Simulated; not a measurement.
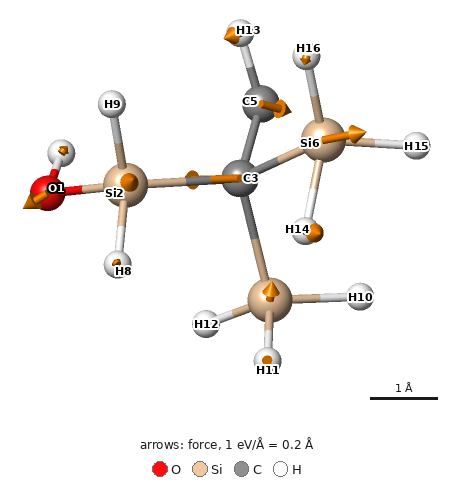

Starting geometry of C2H10OSi3 with the computed forces as orange arrows. The picture is a ball-and-stick view, seen at a tilt.

The run was meant to prepare an end point of a later path (hydrogen shift) calculation, from a guessed geometry; whether the relaxed structure still is that end point isn't judged here.

All numbers below come from RKS revPBE/STO-3G. (no spin polarisation; force threshold 0.02 eV/Å; at most 50 steps)

Question: What follows when this structure is relaxed?

Answer: It isn't relaxed: the largest force vector, on a C atom, is 6.65 eV/Å. The final displacements have little in common with the starting forces (cosine between the two patterns 0.12). The atom that moves furthest after the best rigid fit is an H atom (1.88 Å). Largest moves by element: H 1.88 Å, C 1.66 Å, Si 1.01 Å, O 0.80 Å. Among the contacts that change: Si–Si 3.069 → 4.668 Å, C–Si 1.774 → 2.944 Å, Si–Si 3.113 → 3.600 Å, C–Si 2.279 → 1.888 Å. New bonds form: C–Si (2.28 → 1.89 Å). Bonds break: C–Si (1.77 → 2.94 Å). Bond angles that change, for instance: H–Si–H 130.8° → 108.6°, Si–C–Si 107.1° → 117.7°, Si–O–H 111.3° → 102.3°. Among other motions, groups turn about O–Si by about 20°. After 23 accepted moves (25 points after the start) the energy has fallen by 6.121 eV. Largest force component: 6.4 eV/Å at the start, 0.016 eV/Å at the end. The line search rejected the trial steps at points 21, 22 of the run, counted from 0. The forces were under the threshold at step 23 (counted from 0), but the run went on from there. Cost: 2 min on 1 thread of Arm Neoverse V1 (shared host), peak memory 0.14 GiB.

Limits of the set-up: STO-3G is a minimal basis, so the numbers are rough.
